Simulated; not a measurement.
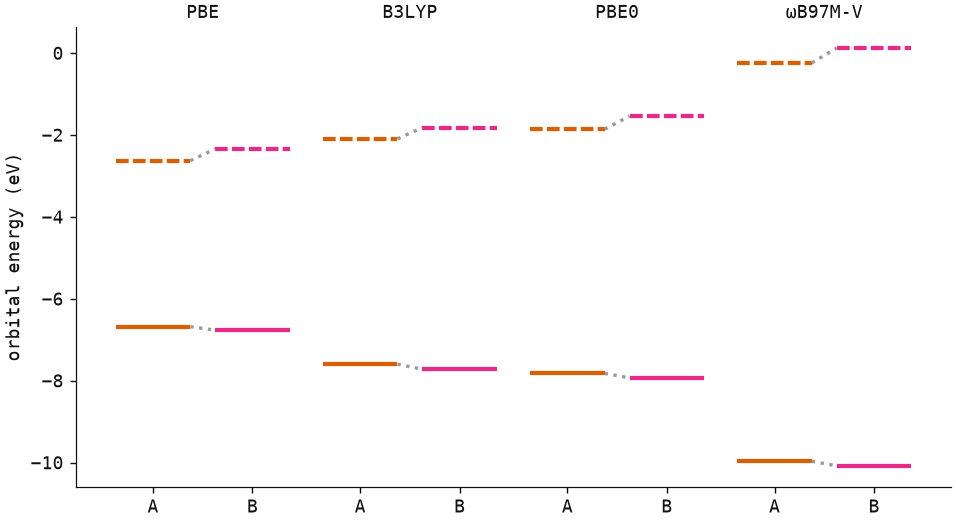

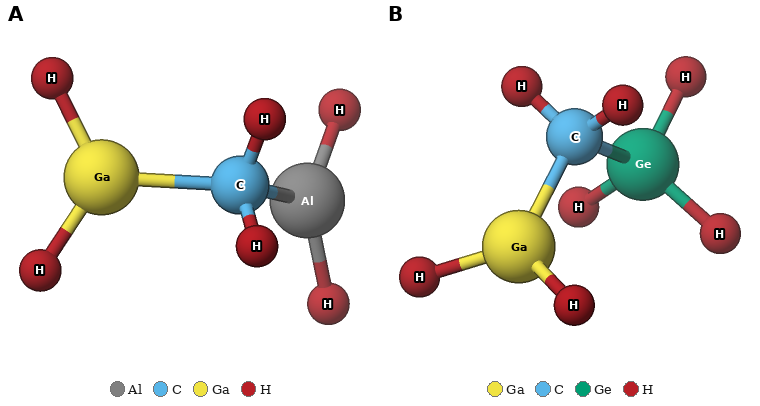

One change: A, CH₆AlGa (SMILES [AlH2][CH2][GaH2]), becomes B, CH₇GaGe (SMILES [GaH2][CH2][GeH3]). AlH₂ on C is replaced by GeH₃. HOMO (solid) and LUMO (dashed) computed in def2-TZVPP at PBE0-D4/def2-TZVP geometries, both minima by their frequencies, gas phase. Empty levels above zero depend strongly on the basis.

### What does the change do to HOMO and LUMO?

PBE: the HOMO falls by 0.09 eV, the LUMO rises by 0.29 eV, and the separation goes from 4.05 to 4.43 eV. B3LYP: the HOMO falls by 0.12 eV, the LUMO rises by 0.27 eV, and the separation goes from 5.50 to 5.90 eV. PBE0: the HOMO falls by 0.11 eV, the LUMO rises by 0.32 eV, and the separation goes from 5.96 to 6.39 eV. ωB97M-V: the HOMO falls by 0.11 eV, the LUMO rises by 0.36 eV, and the separation goes from 9.73 to 10.20 eV.

### Do the functionals agree on the effect?

They agree on the direction for both levels; the HOMO shift lies between −0.12 and −0.09 eV and the LUMO shift between 0.27 and 0.36 eV, while the separations themselves differ by up to 5.8 eV between functionals.
